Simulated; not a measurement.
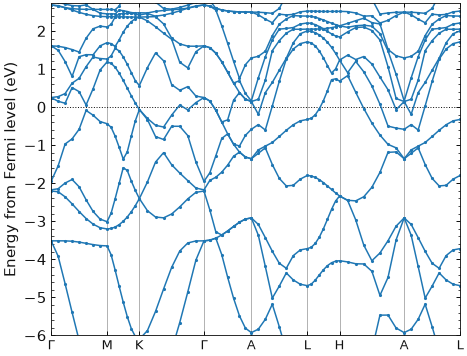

Figure made from data computed with an electronic-structure code.

Band structure. Energies are counted from the Fermi level. The path runs straight from each named point to the next.

Question: Which Bravais lattice do the labels of the path belong to?

Answer: A hexagonal (primitive) lattice: the path Γ–M–K–Γ–A–L–H–A–L runs through the special points of its Brillouin zone.

Input of the run:

```
crystal:
  lattice:
    - [4.1024896024, 0.0, 0.0]
    - [-2.0512448012, 3.5528602144, 0.0]
    - [0.0, 0.0, 4.19693016]
  atoms:
    - { symbol: Th, position: [0.0, 0.0, 0.0] }
    - { symbol: Si, position: [0.6666666667, 0.3333333333, 0.5] }
    - { symbol: Si, position: [0.3333333333, 0.6666666667, 0.5] }
kpoints:
  mp_grid: { grid: [9, 9, 8] }
  band_path:
    path:
      - [0.0, 0.0, 0.0]
      - [0.5, 0.0, 0.0]
      - [0.3333333333, 0.3333333333, 0.0]
      - [0.0, 0.0, 0.0]
      - [0.0, 0.0, 0.5]
      - [0.5, 0.0, 0.5]
      - [0.3333333333, 0.3333333333, 0.5]
      - [0.0, 0.0, 0.5]
      - [0.5, 0.0, 0.5]
    npoints: 8
scf:
  occupations: { method: fermi_dirac, width: 0.05 }
hamiltonian:
  xc: lda
  pseudopotentials: { kind: all_electron, datasets: crystal }
output:
  forces: true
  stress: true
  eigenvalues: true
  efg: { contact_densities: true }
```

Question: Does this material conduct, going by its bands?

Answer: A metal: 3 bands cross the Fermi level along this path.

Question: Which levels at K lie nearest to the Fermi level?

Answer: At K the nearest levels lie 0.06 eV below and 0.57 eV above the Fermi level.

Spin-orbit coupling is left out, which matters for Th.

A run of the calculation behind this (3 atoms in its input) took 22 s of wall time on one thread (processor not recorded). The program was a development build.
